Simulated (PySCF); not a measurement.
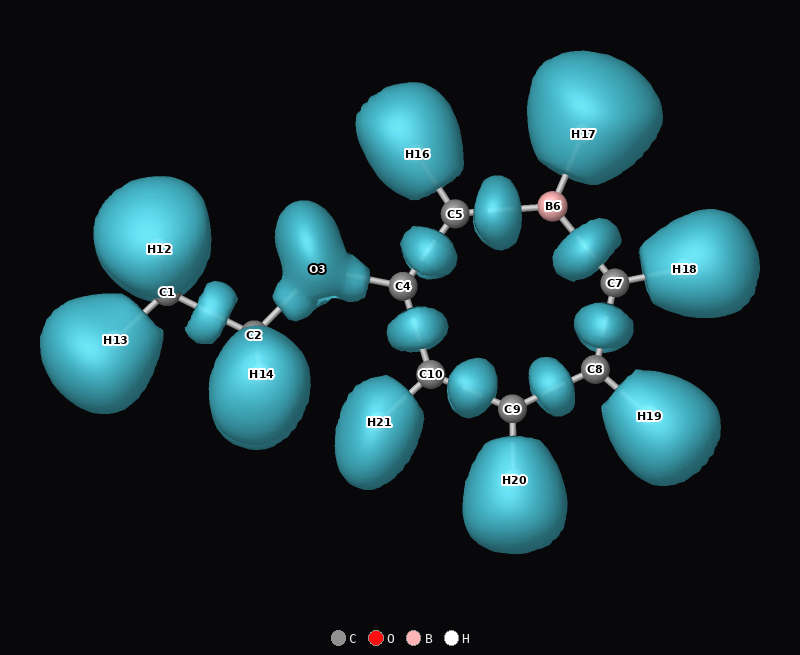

Figure 1: C8H11BO (SMILES CCOC1=CBC=CC=C1). Isosurface of the ELF at 0.75 (cyan), seen across its widest extent. Only the valence region is drawn (cores and ρ < 0.01 e/Å³ removed).

Geometry: PBE0-D3(BJ)/def2-SVP.

Theory: PBE0/pcSseg-1, SCF density, gas phase, non-relativistic (PySCF).

```json
{"atom": "C", "x (Å)": "3.6304", "y (Å)": "0.6331", "z (Å)": "-0.0666"}
{"atom": "C", "x (Å)": "2.3417", "y (Å)": "-0.1372", "z (Å)": "-0.2159"}
{"atom": "O", "x (Å)": "1.2825", "y (Å)": "0.7315", "z (Å)": "0.1189"}
{"atom": "C", "x (Å)": "-0.0117", "y (Å)": "0.3464", "z (Å)": "0.0995"}
{"atom": "C", "x (Å)": "-0.9067", "y (Å)": "1.3322", "z (Å)": "0.4783"}
{"atom": "B", "x (Å)": "-2.4130", "y (Å)": "1.2879", "z (Å)": "0.5864"}
{"atom": "C", "x (Å)": "-3.2739", "y (Å)": "0.0597", "z (Å)": "0.2760"}
{"atom": "C", "x (Å)": "-2.8610", "y (Å)": "-1.1781", "z (Å)": "-0.1457"}
{"atom": "C", "x (Å)": "-1.5359", "y (Å)": "-1.6270", "z (Å)": "-0.3978"}
{"atom": "C", "x (Å)": "-0.3237", "y (Å)": "-0.9915", "z (Å)": "-0.2969"}
{"atom": "H", "x (Å)": "3.7489", "y (Å)": "0.9910", "z (Å)": "0.9663"}
{"atom": "H", "x (Å)": "3.6384", "y (Å)": "1.5057", "z (Å)": "-0.7355"}
{"atom": "H", "x (Å)": "4.4889", "y (Å)": "-0.0074", "z (Å)": "-0.3160"}
{"atom": "H", "x (Å)": "2.2259", "y (Å)": "-0.5017", "z (Å)": "-1.2534"}
{"atom": "H", "x (Å)": "2.3375", "y (Å)": "-1.0204", "z (Å)": "0.4496"}
{"atom": "H", "x (Å)": "-0.3922", "y (Å)": "2.2675", "z (Å)": "0.7302"}
{"atom": "H", "x (Å)": "-2.9799", "y (Å)": "2.2993", "z (Å)": "0.9475"}
{"atom": "H", "x (Å)": "-4.3608", "y (Å)": "0.1532", "z (Å)": "0.3966"}
{"atom": "H", "x (Å)": "-3.6274", "y (Å)": "-1.9432", "z (Å)": "-0.3211"}
{"atom": "H", "x (Å)": "-1.4681", "y (Å)": "-2.6678", "z (Å)": "-0.7320"}
{"atom": "H", "x (Å)": "0.5308", "y (Å)": "-1.6151", "z (Å)": "-0.5645"}
```

### Describe the localisation domains.

At this value the surface marks out two regions between bonded B–C atoms (shared pairs), six regions between bonded C–C atoms (shared pairs), eleven regions around hydrogen nuclei and one region on O in which the atom's valence shell and bonds are merged.

Values along some short contacts:
C–O (1.35 Å): the ELF peaks at about 0.90 between the atoms (a polar covalent bond). C–C (1.37 Å): the ELF peaks at about 0.95 between the atoms; localised, covalent bonding.

Run time: the PBE0/pcSseg-1 NMR shielding run behind this (21 atoms in its input) took 56 s of wall time on one thread of Arm Neoverse V2, with a peak memory of 1.1 GiB. The host was shared with other jobs.
